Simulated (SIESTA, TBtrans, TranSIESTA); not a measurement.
# 1 layer of Cu in Mo(110), on the host's in-plane sites: electron transport, first of a series, part 2 of 4

How does the conductance change along a series of junctions, the first being 1 layer of Cu in Mo(110), on the host's in-plane sites? The current runs along the third cell vector; the first and last atoms are layers of the leads.

SIESTA 5.4.2, TranSIESTA 5.4.2 and TBtrans 5.4.2; LDA, numerical atomic orbitals (DZP), PseudoDojo norm-conserving files converted to PSML; Green functions with half-infinite leads (the session's first sound run).

So far. Step 2 (Bulk run of the lead): SIESTA lists orbital radii in bohr. The longest on the lead's atoms, 7.67 bohr, is 4.06 Å, so two such orbitals overlap up to 8.12 Å; the nearest atoms of layers two apart are 11.28 Å apart. The projectors of the pseudopotentials let the Hamiltonian reach a little farther than the overlap. Step 3 (Self-consistent junction, 0 V, 14 atoms, case layers 1): The open region is not held to a fixed charge; it ends 2.5e-4 electron over neutrality, which is small.

**4. T(E) at 0 V, 14 atoms, case layers 1**

This step: LDA, numerical atomic orbitals (DZP), PseudoDojo norm-conserving files converted to PSML; open system by non-equilibrium Green functions (TBtrans 5.4.2).

With the Hamiltonian fixed, the transmission follows on an energy grid along the real axis; no further self-consistency is needed.

TBT.fdf

```
TS.Voltage 0 eV
%block TBT.k
  16 0 0 0.0
  0 18 0 0.0
  0 0 1 0.0
%endblock TBT.k
%block TBT.Contour.line
  from -1.02 eV to 1.02 eV
  delta 0.04 eV
  method mid-rule
%endblock TBT.Contour.line
TBT.T.Bulk true
TBT.DOS.Gf true
TBT.T.Eig 0
TBT.Elecs.Eta 0.0001 eV
%include DEV.fdf
```

Started as:

```console
> OMP_NUM_THREADS=1 mpirun -n 4 tbtrans TBT.fdf > s0.tbt0.out
```

The log of the run:

```text
[set-up: chosen lines alone; mixer, timer, moment and ruler lines and repeats of a warning are left out throughout]
                           *  WELCOME TO TBtrans  *
reinit: Reading from file TBT.fdf
reinit: System Label: DEV
tbt: Number of transport k-points = 146
tbt: Electronic temperature (reference)             =  300.0000 K
tbt: No applied bias
tbt:           >> Electrodes <<
tbt: >> Left
tbt:   Chemical shift                               =    0.000000 eV
tbt:   Electronic temperature                       =  300.000000 K
tbt:   Electrode self-energy imaginary Eta          =  0.1000E-03 eV
tbt: >> Right
tbt:   Chemical shift                               =    0.000000 eV
tbt:   Electronic temperature                       =  300.000000 K
tbt:   Electrode self-energy imaginary Eta          =  0.1000E-03 eV
ts:              >> TBtrans contour <<
 Left principal cell is perfect!
 Right principal cell is perfect!
Region (6): [A]-device
  [ 5 -- 10 ]
  [ 1 -- 4 ]
  [ 5 -- 8 ]
  [ 11 -- 14 ]
  [ 8 -- 10 ]
Region (2): [TRI] device region
tbt: [memory] sum of electrode and sparse: 8.588 MB
tbt: Estimated file size of DEV.TBT.nc: 7.651 MB
[...]
Currents (ensure entire Fermi function window):
Left -> Right, V [V] / I [A]:  0.00000     V /  0.00000     A
Left -> Right, V [V] / P [W]:  0.00000     V /  0.00000     W
```

Elapsed: 2.3 min, on 4 MPI ranks of Intel Xeon Platinum 8259CL at 2.50GHz (Skylake/Cascade Lake), shared host; peak memory 0.22 GiB.

Numbers from this step:

```
transmission at the Fermi level : 0.5721
open channels of the lead       : 1.124
conductance                     : 0.5721 G₀
conductance per area            : 6.28e14 S/m²
```

One spin. Transmission against energy, zero at the Fermi level:

| energy (eV) | transmission |
| --- | --- |
| -1.000 | 0.591 |
| -0.800 | 0.555 |
| -0.600 | 0.512 |
| -0.400 | 0.532 |
| -0.200 | 0.553 |
| -0.040 | 0.578 |
| 0.000 | 0.572 |
| 0.200 | 0.585 |
| 0.400 | 0.619 |
| 0.600 | 0.660 |
| 0.800 | 0.712 |
| 1.000 | 0.757 |

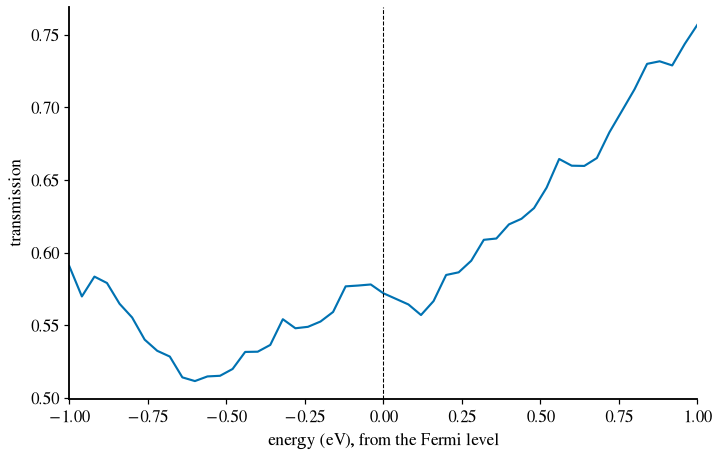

Transmission against energy.

At the mean Fermi level; k in fractions of b1, b2. Transmission by k, the first 40 of 146 rows:

| k1 | k2 | weight | t |
| --- | --- | --- | --- |
| -0.4375 | 1.99e-17 | 0.006944 | 1.101 |
| -0.375 | 6.39e-18 | 0.006944 | 0.9985 |
| -0.3125 | 3.02e-17 | 0.006944 | 3.22e-10 |
| -0.25 | 1.67e-17 | 0.006944 | 9.73e-11 |
| -0.1875 | 3.20e-18 | 0.006944 | 0.9785 |
| -0.125 | 8.35e-18 | 0.006944 | 0.6602 |
| -0.0625 | 4.17e-18 | 0.006944 | 1.117 |
| 0 | 0 | 0.003472 | 1.163 |
| 0.5 | -3.34e-17 | 0.003472 | 1.217 |
| -0.4375 | 0.05556 | 0.006944 | 1.199 |
| -0.375 | 0.05556 | 0.006944 | 0.9985 |
| -0.3125 | 0.05556 | 0.006944 | 2.88e-9 |
| -0.25 | 0.05556 | 0.006944 | 7.52e-8 |
| -0.1875 | 0.05556 | 0.006944 | 1.77e-10 |
| -0.125 | 0.05556 | 0.006944 | 0.9283 |
| -0.0625 | 0.05556 | 0.006944 | 0.847 |
| 0 | 0.05556 | 0.006944 | 1.088 |
| 0.0625 | 0.05556 | 0.006944 | 1.126 |
| 0.125 | 0.05556 | 0.006944 | 1.085 |
| 0.1875 | 0.05556 | 0.006944 | 0.9961 |
| 0.25 | 0.05556 | 0.006944 | 0.8818 |
| 0.3125 | 0.05556 | 0.006944 | 1.17e-10 |
| 0.375 | 0.05556 | 0.006944 | 6.82e-10 |
| 0.4375 | 0.05556 | 0.006944 | 1.084 |
| 0.5 | 0.05556 | 0.006944 | 1.27 |
| -0.4375 | 0.1111 | 0.006944 | 1.389 |
| -0.375 | 0.1111 | 0.006944 | 3.24e-8 |
| -0.3125 | 0.1111 | 0.006944 | 2.05e-9 |
| -0.25 | 0.1111 | 0.006944 | 7.50e-10 |
| -0.1875 | 0.1111 | 0.006944 | 1.33e-9 |
| -0.125 | 0.1111 | 0.006944 | 0.07403 |
| -0.0625 | 0.1111 | 0.006944 | 1.09 |
| 0 | 0.1111 | 0.006944 | 0.7298 |
| 0.0625 | 0.1111 | 0.006944 | 0.4599 |
| 0.125 | 0.1111 | 0.006944 | 0.9841 |
| 0.1875 | 0.1111 | 0.006944 | 0.917 |
| 0.25 | 0.1111 | 0.006944 | 0.9982 |
| 0.3125 | 0.1111 | 0.006944 | 0.7495 |
| 0.375 | 0.1111 | 0.006944 | 0.06403 |
| 0.4375 | 0.1111 | 0.006944 | 0.0338 |

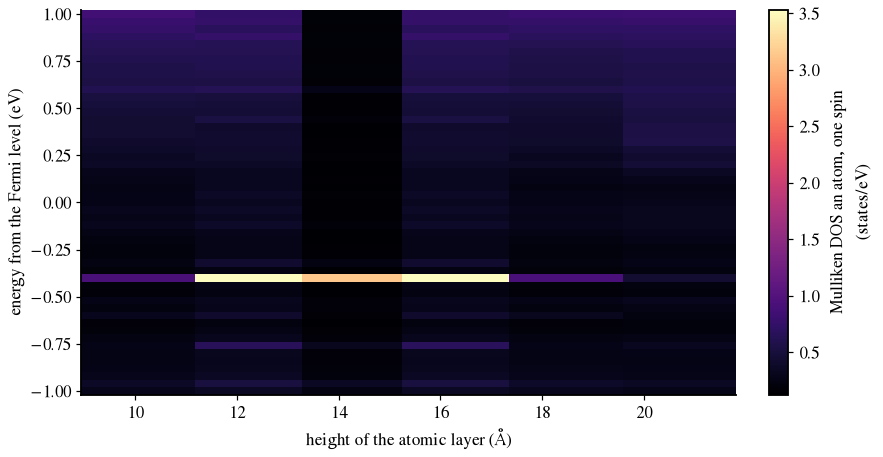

Mulliken DOS an atom, one spin over height of the atomic layer and energy from the Fermi level.

One spin. The open channels of the lead by energy, zero at the Fermi level:

| energy (eV) | open channels of the lead |
| --- | --- |
| -1.000 | 1.19 |
| -0.920 | 1.21 |
| -0.800 | 1.13 |
| -0.720 | 1.10 |
| -0.600 | 1.04 |
| -0.520 | 1.01 |
| -0.400 | 1.01 |
| -0.320 | 1.04 |
| -0.200 | 1.11 |
| -0.120 | 1.18 |
| 0.000 | 1.12 |
| 0.120 | 1.12 |
| 0.200 | 1.36 |
| 0.320 | 1.51 |
| 0.400 | 1.57 |
| 0.480 | 1.60 |
| 0.600 | 1.69 |
| 0.720 | 1.76 |
| 0.800 | 1.78 |
| 0.880 | 1.88 |
| 1.000 | 1.94 |

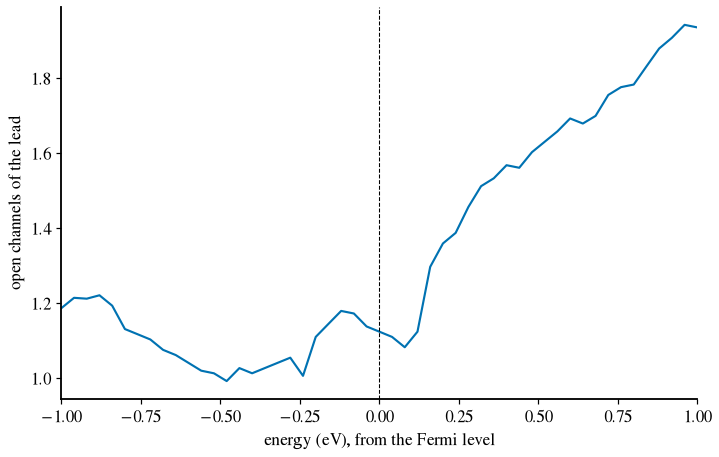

Open channels of the lead, plotted against energy.

The density of states, device has structure finer than the step of the table below, so its rows give means over 0.2 eV, whole bins alone (the curve runs from -1 to 1 eV). Peaks (eV: height): -0.40: 13.3.

One spin; device region. Table of density of states, device by energy, zero at the Fermi level; means over each step:

| energy (eV) | density of states, device (states/eV) |
| --- | --- |
| -0.8 | 1.75 |
| -0.6 | 1.47 |
| -0.4 | 3.77 |
| -0.2 | 1.51 |
| 0.0 | 1.69 |
| 0.2 | 1.94 |
| 0.4 | 2.44 |
| 0.6 | 2.91 |
| 0.8 | 3.31 |

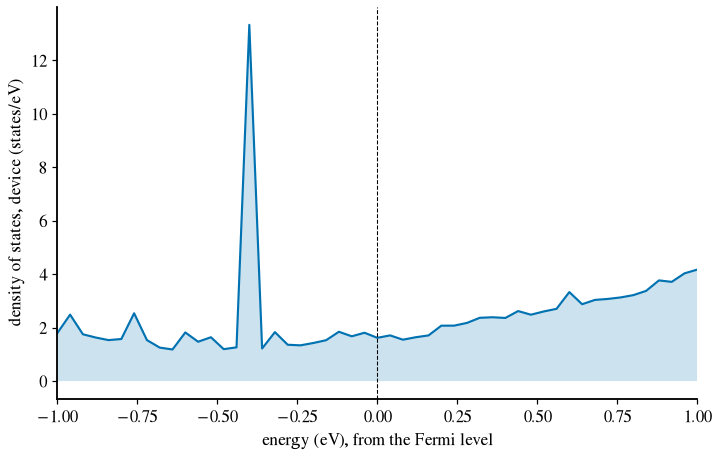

Density of states, device, plotted against energy.

The conductance is 0.572 G0. By hand: With G0 = 2e²/h = 77.48 µS, G = 0.572 × 77.48 µS = 44.3 µS, a resistance of 22.6 kΩ a cell. Per area that is a resistance of 0.00159 Ω µm², or 0.784 fΩ m² once the contact resistance of the lead's 1.127 channels (thermal mean) is taken off.

**5. The junction at zero bias, 14 atoms, case layers 2**

This step: LDA, numerical atomic orbitals (DZP), PseudoDojo norm-conserving files converted to PSML; open system by non-equilibrium Green functions (TranSIESTA 5.4.2).

System of this step: 2 layers of Cu in Mo(110), on the host's in-plane sites. The cell holds 14 atoms: 12 Mo and 2 Cu. Its edges and angles: a = 3.160 Å, b = 2.737 Å, c = 30.229 Å, α = 90.0°, β = 90.0°, γ = 54.7°. Regions: left electrode layer, 4 atoms (4 Mo); scattering region, 6 atoms (4 Mo and 2 Cu); right electrode layer, 4 atoms (4 Mo). The structure's axis is c.

Changed here: layers 2.

DEV.fdf

```
SystemLabel DEV
NumberOfAtoms 14
NumberOfSpecies 2
%block ChemicalSpeciesLabel
  1 42 Mo
  2 29 Cu
%endblock ChemicalSpeciesLabel
LatticeConstant 1.0 Ang
%block LatticeVectors
  3.160000 0.000000 0.000000
  1.580000 2.234457 0.000000
  0.000000 0.000000 30.228680
%endblock LatticeVectors
AtomicCoordinatesFormat Ang
%block AtomicCoordinatesAndAtomicSpecies
  0.000000 0.000000 1.117229 1
  1.580000 0.000000 3.351686 1
  0.000000 0.000000 5.586144 1
  1.580000 0.000000 7.820601 1
  0.000000 0.000000 10.055058 1
  1.580000 0.000000 12.289516 1
  0.000000 0.000000 14.260542 2
  1.580000 0.000000 15.968138 2
  0.000000 0.000000 17.939164 1
  1.580000 0.000000 20.173622 1
  0.000000 0.000000 22.408079 1
  1.580000 0.000000 24.642536 1
  0.000000 0.000000 26.876994 1
  1.580000 0.000000 29.111451 1
%endblock AtomicCoordinatesAndAtomicSpecies
XC.Functional LDA
XC.Authors PW92
PAO.BasisSize DZP
PAO.EnergyShift 0.01 Ry
PAO.SplitNorm 0.15
Mesh.Cutoff 300 Ry
ElectronicTemperature 300 K
Spin non-polarized
MaxSCFIterations 200
SCF.MustConverge true
SCF.DM.Tolerance 0.002
SCF.H.Tolerance 0.03 eV
TS.SCF.DM.Tolerance 0.0001
TS.SCF.H.Tolerance 2.205e-04 Ry
SCF.Mixer.Method Pulay
SCF.Mixer.Weight 0.05
SCF.Mixer.History 10
WriteMullikenPop 1
%block kgrid.MonkhorstPack
  8 0 0 0.0
  0 10 0 0.0
  0 0 2 0.0
%endblock kgrid.MonkhorstPack
%block TS.Elecs
  Left
  Right
%endblock TS.Elecs
%block TS.Elec.Left
  HS ELEC.TSHS
  DM-init bulk
  chemical-potential Left
  semi-inf-direction -A3
  electrode-position 1
  bulk true
  Eta 0.0001 eV
  Out-of-core true
  tbt.Out-of-core false
%endblock TS.Elec.Left
%block TS.Elec.Right
  HS ELEC.TSHS
  DM-init bulk
  chemical-potential Right
  semi-inf-direction +A3
  electrode-position end -1
  bulk true
  Eta 0.0001 eV
  Out-of-core true
  tbt.Out-of-core false
%endblock TS.Elec.Right
%block TS.ChemPots
  Left
  Right
%endblock TS.ChemPots
%block TS.ChemPot.Left
  mu V/2
  contour.eq
    begin
      C-Left
      T-Left
    end
%endblock TS.ChemPot.Left
%block TS.Contour.C-Left
  part circle
  from -130.0 eV + V/2 to -10 kT + V/2
  points 40
  method g-legendre
%endblock TS.Contour.C-Left
%block TS.Contour.T-Left
  part tail
  from prev to inf
  points 10
  method g-fermi
%endblock TS.Contour.T-Left
%block TS.ChemPot.Right
  mu -V/2
  contour.eq
    begin
      C-Right
      T-Right
    end
%endblock TS.ChemPot.Right
%block TS.Contour.C-Right
  part circle
  from -130.0 eV - V/2 to -10 kT - V/2
  points 40
  method g-legendre
%endblock TS.Contour.C-Right
%block TS.Contour.T-Right
  part tail
  from prev to inf
  points 10
  method g-fermi
%endblock TS.Contour.T-Right
TS.Elecs.Neglect.Principal true
TS.Contours.Eq.Pole 2.5 eV
%block TS.Contours.nEq
  neq
%endblock TS.Contours.nEq
%block TS.Contour.nEq.neq
  part line
  from -|V|/2 - 5 kT to |V|/2 + 5 kT
  delta 0.02 eV
  method mid-rule
%endblock TS.Contour.nEq.neq
Diag.ParallelOverK true
SaveElectrostaticPotential true
DM.UseSaveDM true
SolutionMethod transiesta
TS.Voltage 0 eV
TS.SCF.dQ.Converge false
TS.Contours.nEq.Eta 0.005 eV
```

Started as:

```console
> OMP_NUM_THREADS=1 mpirun -n 4 siesta DEV.fdf > s1.scf0.out
```

The log of the run:

```text
[...]
initatomlists: Number of atoms, orbitals, and projectors:     14   266   252
siesta: k-grid: Number of k-points = 93
ts: Voltage                                         =    0.0000 Volts
Attempting to read DM, EDM from TSDE file... Failed...
Attempting to read DM from file... Failed...
InitMesh: MESH = 32 x 30 x 324 = 311040
[...]
iscf     Eharris(eV)        E_KS(eV)     FreeEng(eV)     dDmax    Ef(eV) dHmax(eV)
[...]
ts-scf:   19   -39940.903385   -39940.900385   -39940.900385  0.000047 -4.791680  0.004263
[...]
ts-scf:   21   -39940.900204   -39940.901648   -39940.901648  0.000059 -4.791680  0.003160
ts-q:    93.075    55.066     0.929    55.066     0.929 -0.165E-03
ts-scf:   22   -39940.904599   -39940.903144   -39940.903144  0.000057 -4.791680  0.001057
[...]
SCF Convergence by DM+H criterion
max |DM_out - DM_in|         :     0.0000566395
max |H_out - H_in|      (eV) :     0.0010573382
     Q(TS) - Q(dev)          :    -0.0001651876
SCF cycle converged after 22 iterations
Total charge                  [Q]  :    205.99983
Excess charge                [dQ]  : -1.65188E-04
siesta:         Total =  -33276.013999
siesta:         Fermi =      -4.791680
Job completed
```

It took 7.6 min on 4 MPI ranks; peak memory 1.1 GiB.

The open region is not held to a fixed charge; it ends 1.6e-4 electron under neutrality, which is small.

**6. Transmission at zero bias, 14 atoms, case layers 2**

This step: LDA, numerical atomic orbitals (DZP), PseudoDojo norm-conserving files converted to PSML; open system by non-equilibrium Green functions (TBtrans 5.4.2).

TBT.fdf is that of step 4.

Started as:

```console
> OMP_NUM_THREADS=1 mpirun -n 4 tbtrans TBT.fdf > s1.tbt0.out
```

The log of the run:

```text
[set-up: chosen lines alone; mixer, timer, moment and ruler lines and repeats of a warning are left out throughout]
                           *  WELCOME TO TBtrans  *
reinit: Reading from file TBT.fdf
reinit: System Label: DEV
tbt: Number of transport k-points = 146
tbt: Electronic temperature (reference)             =  300.0000 K
tbt: No applied bias
tbt:           >> Electrodes <<
tbt: >> Left
tbt:   Chemical shift                               =    0.000000 eV
tbt:   Electronic temperature                       =  300.000000 K
[...]
tbt:   Chemical shift                               =    0.000000 eV
tbt:   Electronic temperature                       =  300.000000 K
tbt:   Electrode self-energy imaginary Eta          =  0.1000E-03 eV
ts:              >> TBtrans contour <<
 Left principal cell is perfect!
 Right principal cell is perfect!
Region (6): [A]-device
  [ 5 -- 10 ]
  [ 1 -- 4 ]
  [ 5 -- 8 ]
  [ 11 -- 14 ]
  [ 7 -- 10 ]
Region (2): [TRI] device region
tbt: [memory] sum of electrode and sparse: 8.452 MB
tbt: Estimated file size of DEV.TBT.nc: 7.651 MB
[...]
Currents (ensure entire Fermi function window):
Left -> Right, V [V] / I [A]:  0.00000     V /  0.00000     A
Left -> Right, V [V] / P [W]:  0.00000     V /  0.00000     W
```

Run time: 90 s. Hardware: 4 MPI ranks; peak memory 0.22 GiB.

One spin. The transmission by energy, zero at the Fermi level:

| energy (eV) | transmission |
| --- | --- |
| -1.000 | 0.461 |
| -0.800 | 0.399 |
| -0.600 | 0.372 |
| -0.400 | 0.354 |
| -0.360 | 0.357 |
| -0.200 | 0.352 |
| 0.000 | 0.357 |
| 0.200 | 0.373 |
| 0.400 | 0.420 |
| 0.600 | 0.433 |
| 0.800 | 0.456 |
| 0.840 | 0.466 |
| 1.000 | 0.447 |

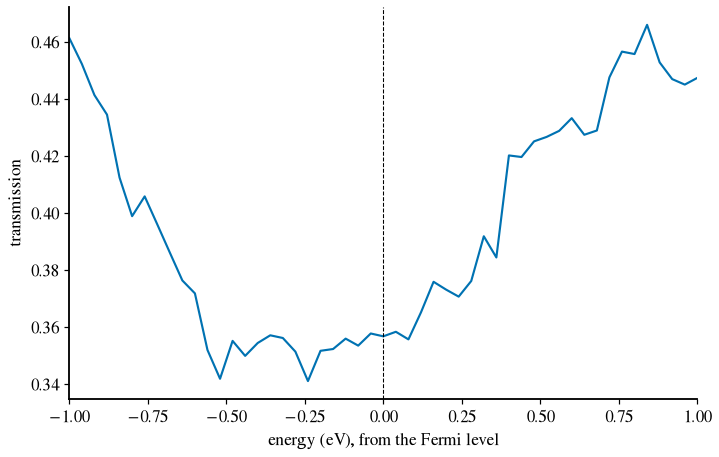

Transmission against energy.

The conductance is 0.357 G0, 0.62 times that of the case layers 1. Per area that is a resistance of 0.00255 Ω µm², or 1.74 fΩ m² once the contact resistance of the lead's 1.127 channels (thermal mean) is taken off.

**7. The junction at zero bias, 16 atoms, case layers 3**

This step: LDA, numerical atomic orbitals (DZP), PseudoDojo norm-conserving files converted to PSML; open system by non-equilibrium Green functions (TranSIESTA 5.4.2).

System of this step: 3 layers of Cu in Mo(110), on the host's in-plane sites. The cell holds 16 atoms: 13 Mo and 3 Cu. Cell: a = 3.160 Å, b = 2.737 Å, c = 34.171 Å, α = 90.0°, β = 90.0°, γ = 54.7°. Regions: left electrode layer, 4 atoms (4 Mo); scattering region, 8 atoms (5 Mo and 3 Cu); right electrode layer, 4 atoms (4 Mo). The structure's axis is c.

Changed here: layers 3.

Edit DEV.fdf of step 5 so:

```diff
@@ -1,3 +1,3 @@
 SystemLabel DEV
-NumberOfAtoms 14
+NumberOfAtoms 16
 NumberOfSpecies 2
@@ -11,3 +11,3 @@
   1.580000 2.234457 0.000000
-  0.000000 0.000000 30.228680
+  0.000000 0.000000 34.170733
 %endblock LatticeVectors
@@ -23,8 +23,10 @@
   1.580000 0.000000 15.968138 2
-  0.000000 0.000000 17.939164 1
-  1.580000 0.000000 20.173622 1
-  0.000000 0.000000 22.408079 1
-  1.580000 0.000000 24.642536 1
-  0.000000 0.000000 26.876994 1
-  1.580000 0.000000 29.111451 1
+  0.000000 0.000000 17.675733 2
+  1.580000 0.000000 19.646760 1
+  0.000000 0.000000 21.881217 1
+  1.580000 0.000000 24.115675 1
+  0.000000 0.000000 26.350132 1
+  1.580000 0.000000 28.584589 1
+  0.000000 0.000000 30.819047 1
+  1.580000 0.000000 33.053504 1
 %endblock AtomicCoordinatesAndAtomicSpecies
```

Started as:

```console
> OMP_NUM_THREADS=1 mpirun -n 4 siesta DEV.fdf > s2.scf0.out
```

The log of the run:

```text
[...]
initatomlists: Number of atoms, orbitals, and projectors:     16   304   288
siesta: k-grid: Number of k-points = 93
ts: Voltage                                         =    0.0000 Volts
Attempting to read DM, EDM from TSDE file... Failed...
Attempting to read DM from file... Failed...
InitMesh: MESH = 32 x 30 x 384 = 368640
[...]
iscf     Eharris(eV)        E_KS(eV)     FreeEng(eV)     dDmax    Ef(eV) dHmax(eV)
[...]
ts-scf:   25   -47008.996680   -47009.007677   -47009.007677  0.000105 -4.778135  0.024008
[...]
ts-scf:   27   -47009.010540   -47009.016310   -47009.016310  0.000096 -4.778135  0.008281
ts-q:   126.076    55.066     0.929    55.066     0.930  0.515E-03
ts-scf:   28   -47009.010080   -47009.013295   -47009.013295  0.000073 -4.778135  0.001168
[...]
SCF Convergence by DM+H criterion
max |DM_out - DM_in|         :     0.0000727423
max |H_out - H_in|      (eV) :     0.0011676907
     Q(TS) - Q(dev)          :     0.0005147198
SCF cycle converged after 28 iterations
Total charge                  [Q]  :    239.00051
Excess charge                [dQ]  :  5.14720E-04
siesta:         Total =  -40344.124150
siesta:         Fermi =      -4.778135
Job completed
```

Wall time 8 min (4 MPI ranks); peak memory 1.2 GiB.

The open region is not held to a fixed charge; it ends 5.2e-4 electron over neutrality, which is small.

**8. Transmission at zero bias, 16 atoms, case layers 3**

This step: LDA, numerical atomic orbitals (DZP), PseudoDojo norm-conserving files converted to PSML; open system by non-equilibrium Green functions (TBtrans 5.4.2).

TBT.fdf is that of step 6.

Started as:

```console
> OMP_NUM_THREADS=1 mpirun -n 4 tbtrans TBT.fdf > s2.tbt0.out
```

The log of the run:

```text
[set-up: chosen lines alone; mixer, timer, moment and ruler lines and repeats of a warning are left out throughout]
                           *  WELCOME TO TBtrans  *
reinit: Reading from file TBT.fdf
reinit: System Label: DEV
tbt: Number of transport k-points = 146
tbt: Electronic temperature (reference)             =  300.0000 K
tbt: No applied bias
tbt:           >> Electrodes <<
tbt: >> Left
tbt:   Chemical shift                               =    0.000000 eV
tbt:   Electronic temperature                       =  300.000000 K
[...]
tbt:   Electronic temperature                       =  300.000000 K
tbt:   Electrode self-energy imaginary Eta          =  0.1000E-03 eV
ts:              >> TBtrans contour <<
 Left principal cell is perfect!
 Right principal cell is perfect!
Region (8): [A]-device
  [ 5 -- 12 ]
  [ 1 -- 4 ]
  [ 5 -- 8 ]
  [ 13 -- 16 ]
  [ 10 -- 12 ]
Region (3): [TRI] device region
tbt: [memory] sum of electrode and sparse: 9.199 MB
tbt: Estimated file size of DEV.TBT.nc: 8.730 MB
[...]
Currents (ensure entire Fermi function window):
Left -> Right, V [V] / I [A]:  0.00000     V /  0.00000     A
Left -> Right, V [V] / P [W]:  0.00000     V /  0.00000     W
```

Elapsed: 2.1 min, on 4 MPI ranks; peak memory 0.22 GiB.

One spin. The transmission by energy, zero at the Fermi level:

| energy (eV) | transmission |
| --- | --- |
| -1.000 | 0.394 |
| -0.880 | 0.417 |
| -0.800 | 0.416 |
| -0.600 | 0.378 |
| -0.400 | 0.350 |
| -0.200 | 0.359 |
| 0.000 | 0.379 |
| 0.200 | 0.368 |
| 0.320 | 0.369 |
| 0.400 | 0.383 |
| 0.600 | 0.428 |
| 0.800 | 0.425 |
| 0.880 | 0.446 |
| 1.000 | 0.443 |

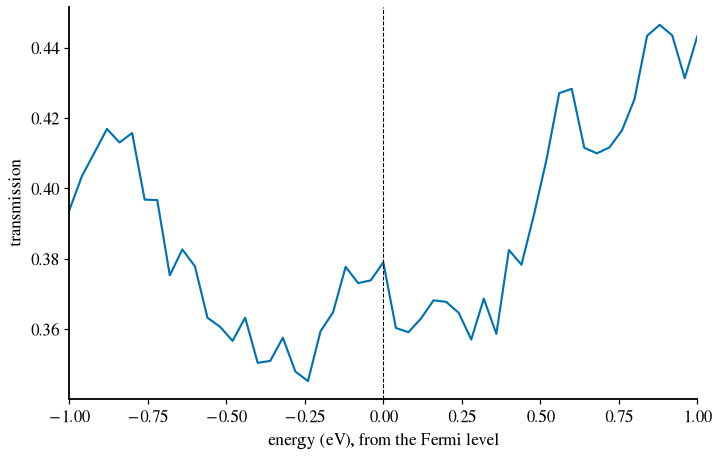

Transmission against energy.

The conductance is 0.371 G0, 0.65 times that of the case layers 1. Per area that is a resistance of 0.00245 Ω µm², or 1.65 fΩ m² once the contact resistance of the lead's 1.127 channels (thermal mean) is taken off.

(Continued in part 3 of 4.)

[Logs are printed without paths, hosts, clocks, repeated set-up lines and the standing remarks that a program may print on its own settings, such as how far it seeks lower states.]

[Hosts, paths, dates, database ids (printed as entryN), source tags and the programs' standing remarks are cut or masked in the printed files.]

[The hand estimate by Mott's formula is printed only where it lies within 25 % of the full integral.]
